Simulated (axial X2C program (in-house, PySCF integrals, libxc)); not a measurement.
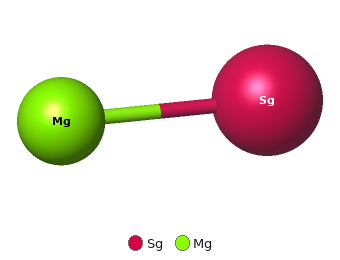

The molecule at the reference distance of 2.869 Å.

**SgMg: relativistic diatomic calculation**

System: SgMg, single determinant with M_S = 2 and |Λ| = 0.
Method: B97-3, spin-free X2C-1e, Sg dyall-cv3z, Mg dyall-cv3z (cores contracted) (axial X2C program (in-house, PySCF integrals, libxc)).

## The input
```
{"zs": [106, 12], "q": 0, "bas": ["dyall-cv3z", "dyall-cv3z"], "levels": ["PBE0", "HF", "B97-3"], "cc": true, "r0": 2.82, "thr": -1.0, "nmax": 90, "npts": 10, "nst": 2, "ntry": 6}
```

The line is the task of a batch: nuclear charges, charge, bases, the levels to run, a first guess of the distance and further settings. This report covers B97-3 without spin-orbit coupling. The log is that of the reference distance 2.869 Å.

Launched within a batch (the task file carries these settings):
```bash
python <driver script> task.json out
```

## The program's output
```
spin-free X2C-1e  B97-3
basis functions 306  fitting functions 1249  grid points 5082
iter        total energy     max residual
   1     -40733.060003322     2.16e-01
   2     -40733.061740716     4.17e-03
   3     -40733.061840841     1.62e-02
   4     -40733.061886046     4.21e-03
   5     -40733.061900571     3.81e-03
   6     -40733.061906382     1.47e-03
   7     -40733.061907690     6.60e-04
   8     -40733.061908063     4.14e-04
   9     -40733.061908233     1.71e-04
  10     -40733.061908255     2.69e-05
  11     -40733.061908259     2.31e-05
  12     -40733.061908259     1.74e-06
converged
one-electron -55456.87203604  Coulomb 15145.71656044  exact exchange -173.60555489  xc functional -482.91691552  nuclear repulsion 234.61603774
```

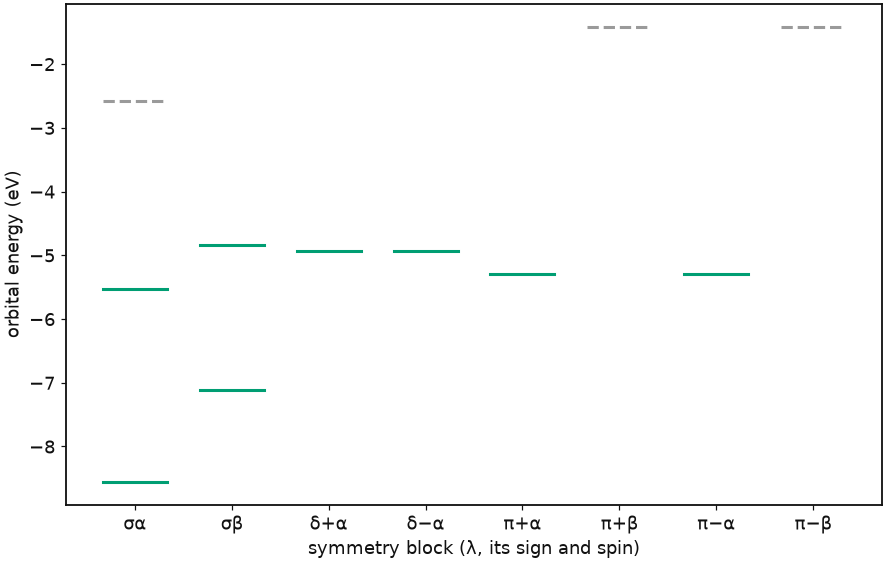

Orbital energies near the frontier at 2.87 Å, filled (solid) and empty (dashed); a label such as π−α means λ = −1 and α spin. The highest filled orbital (σβ; 28 % Mg p, 27 % Mg s) lies at −4.83 eV, the lowest empty one (σα; 44 % Sg d, 25 % Mg s) at −2.58 eV.

## What the run reported

- outcome: not converged in a step after the SCF shown
- largest ⟨S²⟩ along the curve: 6.43
- hardware: 1 thread of INTEL XEON PLATINUM @ 2.30GHz (Emerald Rapids), 24 GiB of memory available, shared host
- wall time: 6.7 s
- peak memory: 0.7 GiB

## Diagnosis

The SCF whose log is shown converged, but a later step did not. The run therefore gave no full result.
